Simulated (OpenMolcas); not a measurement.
# One shape, several levels: triplet [SiF5]−

We compute a comparison of 6 runs (U-r2SCAN/6-31G*, UM06-2X/6-31G*, UPBE0/6-31G*, UTPSS/6-31G*, UB3LYP/6-31G*, ROMP2/6-31G*) of triplet [SiF5]−. 

The calculation is run with OpenMolcas 26.06.

## 1. The molecule

[SiF5]− has 6 atoms, charge -1, and is taken as a triplet. As SMILES of the parent species, `F[Si-](F)(F)(F)F`. The shape is that of a PBE0-D4/def2-TZVPD optimisation. That shape belongs to the parent species and isn't relaxed for this state.

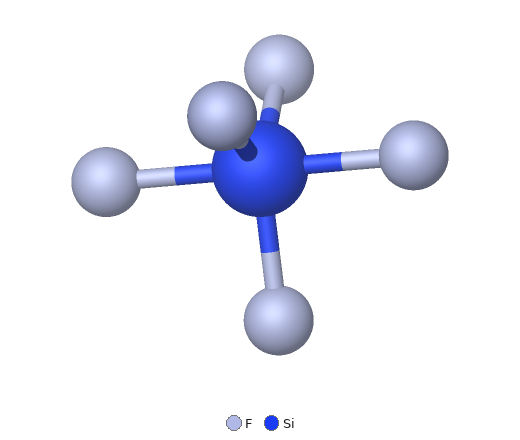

Viewed from a chosen angle; fluorine light blue, silicon blue.

## 2. The energy at U-r2SCAN/6-31G(d) (spherical functions) (run 1)

File calc.input:

```
&GATEWAY
 BasLib
 $CurrDir
 Coord
 6
 bohr
 F     -1.35474466    -2.09003709     1.93413469
 Si     0.00000000     0.00000000     0.00000000
 F     -2.77166131     1.10265519    -0.74908744
 F      1.23115657    -2.30244231    -1.62554241
 F      1.35398877     2.08965915    -1.93507955
 F      1.54107165     1.20016506     2.37538574
 Basis
 6-31Gs
 Group
 NoSym

&SEWARD
 GridInput
 Grid=UltraFine
 End of Grid

&SCF
 UHF
 Charge
 -1
 Spin
 3
 KSDFT
 2
 1.0 MGGA_X_R2SCAN
 1.0 MGGA_C_R2SCAN
 Thresholds
 1e-10 1e-07 1e-07 1e-05
 PrOrbitals
 1 1
```

The basis set 6-31G* is read from a file made from the Basis Set Exchange's data (not shown).

Launch:

```console
$ export MOLCAS_MEM=1860
$ pymolcas calc.input > calc.log
```

Log:

```text
--- Start Module: gateway ---
[...]
--- Stop Module: gateway /rc=_RC_ALL_IS_WELL_ ---
--- Start Module: seward ---
[...]
      Basis functions           88
--- Stop Module: seward /rc=_RC_ALL_IS_WELL_ ---
[...]
--- Start Module: scf ---
[...]
       Convergence after  66 Iterations
[...]
::    Total KS-DFT energy                            -788.4438398611
[...]
      Total spin, S                                     1.0008424666
[...]
      Total electronic charge=   60.000000
      Total            charge=   -1.000000
[...]
      Dipole Moment (debye):
      Origin of the operator (angstrom)=   -0.0000    0.0000   -0.0000
                   X=  4.5832E-02               Y= -1.2747E-02               Z=  1.8333E-02           Total=  5.0982E-02
      Center of Charge (angstrom)
[...]
--- Stop Module: scf /rc=_RC_ALL_IS_WELL_ ---
[...]
```

It took 2.2 min on 1 thread of Intel Xeon 6975P-C (Granite Rapids), shared host; peak memory 0.48 GiB.

## 3. The energy at UM06-2X/6-31G(d) (spherical functions) (run 2)

File test.input:

```
* F5Si Kohn-Sham DFT
&GATEWAY
BasLib
$CurrDir
BasisSet
F.6-31Gs....
F1 -0.716900 -1.106000 1.023500 angstrom
F3 -1.466700 0.583500 -0.396400 angstrom
F4 0.651500 -1.218400 -0.860200 angstrom
F5 0.716500 1.105800 -1.024000 angstrom
F6 0.815500 0.635100 1.257000 angstrom
End of Basis
BasisSet
Si.6-31Gs....
Si2 0.000000 0.000000 0.000000 angstrom
End of Basis
&SEWARD
GridInput
Grid=UltraFine
End of Grid
&SCF
UHF
Charge
-1
Spin
3
KSDFT
M062X
Thresholds
1e-10 1e-07 1e-07 1e-05
PrOrbitals
0
```

The basis set 6-31G* is read from a file made from the Basis Set Exchange's data (not shown).

Launch:

```console
$ export MOLCAS_MEM=1860
$ pymolcas test.input > test.log
```

Log:

```text
--- Start Module: gateway ---
[...]
--- Stop Module: gateway /rc=_RC_ALL_IS_WELL_ ---
--- Start Module: seward ---
[...]
      Basis functions           88
--- Stop Module: seward /rc=_RC_ALL_IS_WELL_ ---
[...]
--- Start Module: scf ---
[...]
       Convergence after 127 Iterations
[...]
::    Total KS-DFT energy                            -788.4365785986
[...]
      Total spin, S                                     1.0029595377
[...]
      Total electronic charge=   60.000000
      Total            charge=   -1.000000
[...]
      Dipole Moment (debye):
      Origin of the operator (angstrom)=   -0.0000   -0.0000   -0.0000
                   X=  1.5525E-01               Y=  1.2162E-01               Z=  2.3956E-01           Total=  3.1030E-01
      Center of Charge (angstrom)
[...]
--- Stop Module: scf /rc=_RC_ALL_IS_WELL_ ---
[...]
```

Wall time 4.1 min (1 thread of Intel Xeon 6975P-C (Granite Rapids), shared host); peak memory 0.48 GiB.

Runs 3 to 5 aren't shown in full; the table further down has their settings and results.

## 4. A single-point energy at ROMP2/6-31G(d) (spherical functions) (run 6)

File coord.xyz:

```xyz
6

F     -0.716900    -1.106000     1.023500
Si     0.000000     0.000000     0.000000
F     -1.466700     0.583500    -0.396400
F      0.651500    -1.218400    -0.860200
F      0.716500     1.105800    -1.024000
F      0.815500     0.635100     1.257000
```

File mol.inp:

```
&GATEWAY
 BasLib
 $CurrDir
 Coord
 coord.xyz
 Basis
 6-31Gs
 Group
 NoSym

&SEWARD

&SCF
 UHF
 Charge
 -1
 Spin
 3
 Thresholds
 1e-10 1e-07 1e-07 1e-05
 PrOrbitals
 1 1

&RASSCF
 FileOrb
 $Project.UnaOrb
 Spin
 3
 Nactel
 2 0 0
 Inactive
 29
 Ras2
 2
 OutOrbitals
 Canonical
 OrbListing
 Nothing

&CASPT2
 IPEA
 0.0
 Frozen
 10
```

The basis set 6-31G* is read from a file made from the Basis Set Exchange's data (not shown).

Launch:

```console
$ export MOLCAS_MEM=1860
$ pymolcas mol.inp > mol.log
```

Log:

```text
--- Start Module: gateway ---
[...]
--- Stop Module: gateway /rc=_RC_ALL_IS_WELL_ ---
[...]
      Basis functions           88
[...]
       Convergence after 103 Iterations
[...]
::    Total SCF energy                               -786.0260881745
[...]
      Total spin, S                                     1.0022324827
[...]
--- Start Module: rasscf ---
[...]
      Number of active orbitals                  2
[...]
      Spin quantum number                      1.0
[...]
      Active orbitals                            2
[...]
      Number of CSFs                             1
[...]
      Number of root(s) required                 1
[...]
      Convergence after 11 iterations
[...]
      printout of CI-coefficients larger than  0.05 for root  1
      energy=    -786.021009
      conf/sym  11     Coeff  Weight
             1  uu   1.00000 1.00000
      Natural orbitals and occupation numbers for root  1
      sym 1:   1.000000   1.000000
      ************************************************************************************************************************
      *                                                    Final results                                                     *
[...]
::    RASSCF root number  1 Total energy:   -786.02100906
[...]
      Total electronic charge=   60.000000
      Total            charge=   -1.000000
[...]
      Dipole Moment (debye):
      Origin of the operator (angstrom)=   -0.0000    0.0000   -0.0000
                   X= -1.8819E+00               Y=  7.5411E-01               Z= -5.0231E-01           Total=  2.0886E+00
      Center of Charge (angstrom)
[...]
--- Stop Module: rasscf /rc=_RC_ALL_IS_WELL_ ---
[...]
--- Start Module: caspt2 ---
[...]
      E2 (Variational):          -0.9328765989
      Total energy:            -786.9538856556
[...]
      Reference weight:           0.81414
[...]
::    CASPT2 Root  1     Total energy:   -786.95388566
[...]
```

It took 32 s on 1 thread of Intel Xeon 6975P-C (Granite Rapids), shared host; peak memory 0.48 GiB.

## 5. Overview of the runs

```
run                                  level  Cartesian functions  integration grid  energy (Eh)  HOMO energy (eV)   ⟨S²⟩  wall time
  1  U-r2SCAN/6-31G* (spherical functions)                   no         UltraFine  -788.443840              6.38  2.003    2.2 min
  2   UM06-2X/6-31G* (spherical functions)                   no         UltraFine  -788.436579              4.67  2.009    4.1 min
  3     UPBE0/6-31G* (spherical functions)                   no         UltraFine  -788.060647              5.51  2.004    2.3 min
  4     UTPSS/6-31G* (spherical functions)                   no         UltraFine  -788.724362              6.33  2.001    2.2 min
  5    UB3LYP/6-31G* (Cartesian functions)                  yes         UltraFine  -788.685247              5.53  2.003       80 s
  6     ROMP2/6-31G* (spherical functions)                   no                 –  -786.953886                 –      –       32 s
```

## 6. Results

```
           quantity          value
run 6: total energy  -786.95389 Eh
```

Totals of different functionals can't be ranked against each other. In runs 1, 2, 3, 4, 5 the HOMO lies above zero, so the outermost electron may be held by the basis alone. All runs together took 13 min, the longest 4.1 min.
